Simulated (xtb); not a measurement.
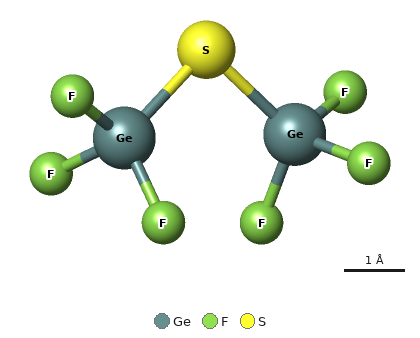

The structure as given in the input (ball-and-stick view, seen at a tilt). Sticks mark near contacts.

# Single-point calculation of Ge$_{2}$SF$_{6}$

Ge$_{2}$SF$_{6}$ ((F3Ge)2S), computed with GFN1-xTB (xtb 6.7.1).

The run did not end well. The geometry comes from this level: GFN2-xTB.

**Input file (geom.xyz)**
```
9

Ge     0.09832000     1.57278000    -0.54140000
F      1.58235000     1.71751000    -1.39605000
F     -0.95787000     0.90621000    -1.72151000
F     -0.42940000     3.20026000    -0.38318000
S      0.17326000     0.61757000     1.45485000
Ge    -0.07103000    -1.47444000     0.77170000
F      0.65134000    -2.54284000     1.90774000
F     -1.67694000    -2.06864000     0.63618000
F      0.62998000    -1.92840000    -0.72834000
```

**File xtb.inp**
```
$chrg 0
$spin 0
$scc
   maxiterations=5
$end
```

Launch command:
```bash
xtb geom.xyz --sp --input xtb.inp --gfn 1 | tee out.txt
```

**The program's output**
```
* xtb version 6.7.1
   ID    Z sym.   atoms
    1   32 Ge     1, 6
    2    9 F      2-4, 7-9
    3   16 S      5

           -------------------------------------------------
          |                Calculation Setup                |
           -------------------------------------------------

          program call               : xtb geom.xyz --sp --input xtb.inp --gfn 1
          coordinate file            : geom.xyz
          omp threads                :                     1

           -------------------------------------------------
          |                 G F N 1 - x T B                 |
           -------------------------------------------------

      * Hamiltonian:
        H0-scaling (s, p, d)           1.850000    2.250000    2.000000
        zeta-weighting                 0.000000
      * Dispersion:
        s8                             2.400000
        a1                             0.630000
        a2                             5.000000
        s9                             0.000000
      * Repulsion:
        kExp                           1.500000
        rExp                           1.000000
      * Coulomb:
        alpha                          2.000000
        third order                    atomic
        anisotropic                    false
      * Halogen bond correction:
        rad-scale                      1.300000
        damping                        0.440000

          ...................................................
          :                      SETUP                      :
          :.................................................:
          :  # basis functions                  54          :
          :  # atomic orbitals                  51          :
          :  # shells                           21          :
          :  # electrons                        56          :
          :  # halogen bonds                     0          :
          :  max. iterations                     5          :
          :  Hamiltonian                  GFN1-xTB          :
          :  restarted?                      false          :
          :  GBSA solvation                  false          :
          :  PC potential                    false          :
          :  electronic temp.          300.0000000     K    :
          :  accuracy                    1.0000000          :
          :  -> integral cutoff          0.2500000E+02      :
          :  -> integral neglect         0.1000000E-07      :
          :  -> SCF convergence          0.1000000E-05 Eh   :
          :  -> wf. convergence          0.2000000E-04 e    :
          :  Broyden damping             0.4000000          :
          :  net charge                          0          :
          :  unpaired electrons                  0          :
          ...................................................

 iter      E             dE          RMSdq      gap      omega  full diag
   1    -37.9994791 -0.379995E+02  0.647E+00    4.69       0.0  T
   2    -37.8873193  0.112160E+00  0.477E+00    5.99       1.0  T
   3    -37.7322033  0.155116E+00  0.425E+00    4.62       1.0  T
   4    -38.0292021 -0.296999E+00  0.160E+00    5.63       1.0  T
   5    -38.1117921 -0.825900E-01  0.335E-01    5.43       1.0  T

   *** convergence criteria cannot be satisfied within 5 iterations ***

         #    Occupation            Energy/Eh            Energy/eV
      -------------------------------------------------------------
         1        2.0000           -0.9362984             -25.4780
       ...           ...                  ...                  ...
        22        2.0000           -0.5341902             -14.5361
        23        2.0000           -0.5341417             -14.5347
        24        2.0000           -0.5338596             -14.5271
        25        2.0000           -0.5336808             -14.5222
        26        2.0000           -0.5230696             -14.2334
        27        2.0000           -0.5199229             -14.1478
        28        2.0000           -0.5057480             -13.7621 (HOMO)
        29                         -0.3062016              -8.3322 (LUMO)
        30                         -0.2991560              -8.1404
        31                         -0.2245752              -6.1110
        32                         -0.2224365              -6.0528
        33                         -0.2028817              -5.5207
       ...                                ...                  ...
        51                          0.2447789               6.6608
      -------------------------------------------------------------
                  HL-Gap            0.1995464 Eh            5.4299 eV
             Fermi-level           -0.4059748 Eh          -11.0471 eV

 SCC (total)                   0 d,  0 h,  0 min,  0.013 sec
 SCC setup                      ...        0 min,  0.000 sec (  0.619%)
 Dispersion                     ...        0 min,  0.000 sec (  0.245%)
 classical contributions        ...        0 min,  0.000 sec (  0.096%)
 integral evaluation            ...        0 min,  0.004 sec ( 28.037%)
 iterations                     ...        0 min,  0.003 sec ( 20.683%)
 molecular gradient             ...        0 min,  0.006 sec ( 48.715%)
 printout                       ...        0 min,  0.000 sec (  1.541%)

########################################################################
[ERROR] Program stopped due to fatal error
-3- Single point calculation terminated
-2- xtb_calculator_singlepoint: Electronic structure method terminated
-1- scf: Self consistent charge iterator did not converge
########################################################################
```

**Standard error**
```
ERROR STOP
Error termination. Backtrace:
abnormal termination of xtb
```

**Outcome**

| quantity | value |
| --- | --- |
| outcome | not converged |
| electrons treated | 56 |
| basis functions | 54 |
| HOMO | −13.76 eV |
| LUMO | −8.33 eV |
| hardware | 1 thread of Intel Xeon @ 2.70GHz, 189 GiB of memory available, shared host |
| peak memory | 0.072 GiB |

**Diagnosis**

Settings chosen away from the usual ones: method = gfn1-xtb; task = energy; x = {"max_iter": 5}. The run did not converge. Its last values are not results.

The xtb run behind this (9 atoms in its input) lasted 0.07 s of wall time on one thread of Intel Xeon at 2.7 GHz. The machine was shared, so the time is rough.
